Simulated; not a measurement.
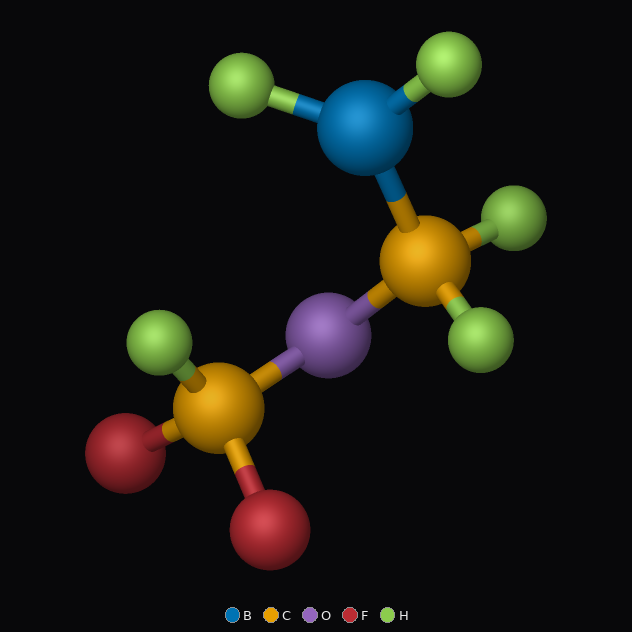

Ball-and-stick drawing of a structure.

Give the formula.

Answer. C₂H₅BF₂O, 11 atoms: 2 carbon, 5 hydrogen, 1 boron, 2 fluorine and 1 oxygen.

Count the bonded pairs by element.

Answer. 3 C–H, 2 C–O, 2 C–F, 2 B–H, 1 C–B.

Name some functional groups or characteristic bonds that it holds.

Answer. Among them: ether, C–F bond, B–H bond.

Which point group does it belong to?

Answer. C1.

Does it have rings?

Answer. It has no ring.

More results for the same structure follow; atom numbers are the same in all pictures, views and colours differ. Computed geometry: PBE0-D4/def2-TZVP optimisation.

## Shape

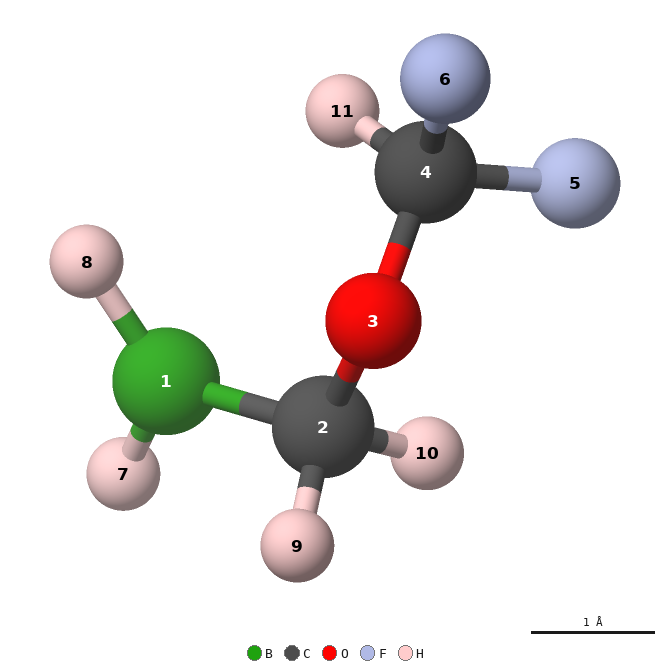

Describe the coordination of atom 1.

Answer. B1 has 3 neighbours (C2 at 1.55, H7 at 1.20, H8 at 1.19 Å); the arrangement is trigonal planar.

Describe the coordination of atom 4.

Answer. C4 has 4 neighbours (O3 at 1.35, F5 at 1.36, F6 at 1.34, H11 at 1.10 Å); the arrangement is tetrahedral.

Describe the coordination of atom 3.

Answer. O3 has 2 neighbours (C2 at 1.43, C4 at 1.35 Å); the arrangement is bent.

Describe the coordination of atom 2.

Answer. C2 has 4 neighbours (B1 at 1.55, O3 at 1.43, H9 at 1.10, H10 at 1.10 Å); the arrangement is tetrahedral.

What is the dihedral angle C2–O3–C4–F6?

Answer. 171° in size, that is anti.

## Vibrations

Harmonic vibrations computed with RKS PBE0-D4/def2-TZVP at a stationary point of the same level.

How many vibrational modes are there, and where do they lie?

Answer. 27 modes: 64, 125, 214, 277, 381, 484, 503, 593, 658, 823, 961, 1056, 1067, 1081, 1177, 1193, 1236, 1294, 1339, 1382, 1402, 1429, 2596, 2683, 3015, 3049, 3054 cm⁻¹.

## Levels of theory compared

Program: an electronic-structure code.

At this fixed geometry, give HOMO energy (eV), HOMO–LUMO gap (eV), dipole (D) at these levels: B3LYP-D4/def2-TZVPP; PBE-D4/def2-TZVPP; r2SCAN-D4/def2-TZVPP; ωB97M-V/def2-TZVPP.

| level | HOMO energy (eV) | HOMO–LUMO gap (eV) | dipole (D) |
| --- | --- | --- | --- |
| B3LYP-D4/def2-TZVPP | −8.37 | 6.14 | 2.74 |
| PBE-D4/def2-TZVPP | −6.99 | 4.00 | 2.50 |
| r2SCAN-D4/def2-TZVPP | −7.32 | 4.74 | 2.63 |
| ωB97M-V/def2-TZVPP | −11.00 | 10.97 | 2.73 |

## Charges

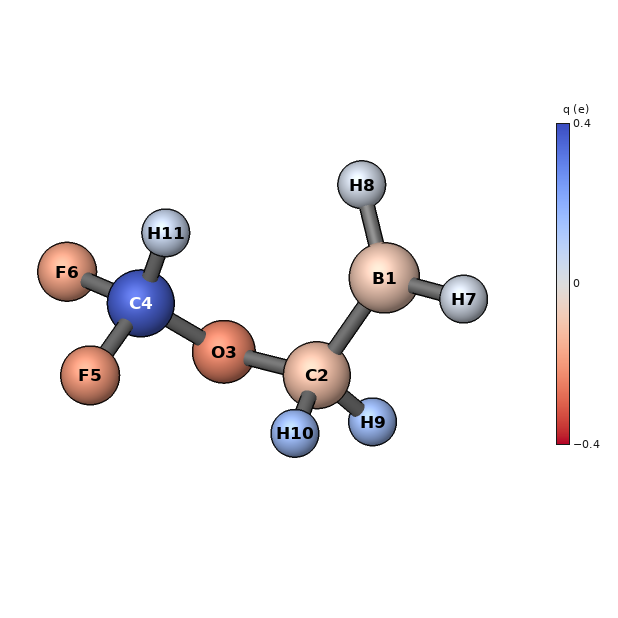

Atoms are coloured by their Mulliken charges. Properties computed with RKS PBE0-D4/def2-TZVP.

Give the Mulliken charges atom by atom.

```tsv
atom	value (e)
B1	−0.08
C2	−0.10
O3	−0.23
C4	0.36
F5	−0.20
F6	−0.17
H7	0.03
H8	0.03
H9	0.15
H10	0.15
H11	0.06
```

Mulliken values depend strongly on the basis set and can even reverse the polarity of a bond.

Wall-clock times with 11 atoms in the input: PBE-D4/def2-TZVPP single point, 2 s; B3LYP-D4/def2-TZVPP single point, 3.6 s; r2SCAN-D4/def2-TZVPP single point, 3.9 s; wB97M-V/def2-TZVPP single point, 9 s; PBE0-D4/def2-TZVP relaxation, 26 s; PBE0-D4/def2-TZVP vibrational analysis, 2.1 min. They ran on 4 threads of Arm Neoverse V2. Launch command: `dft run in.yaml --threads 4 --pin off --events-out ev --progress --plain --max-ram 10444MiB`. This isn't a like-for-like benchmark. The hosts were shared with other jobs. The program was a development build.
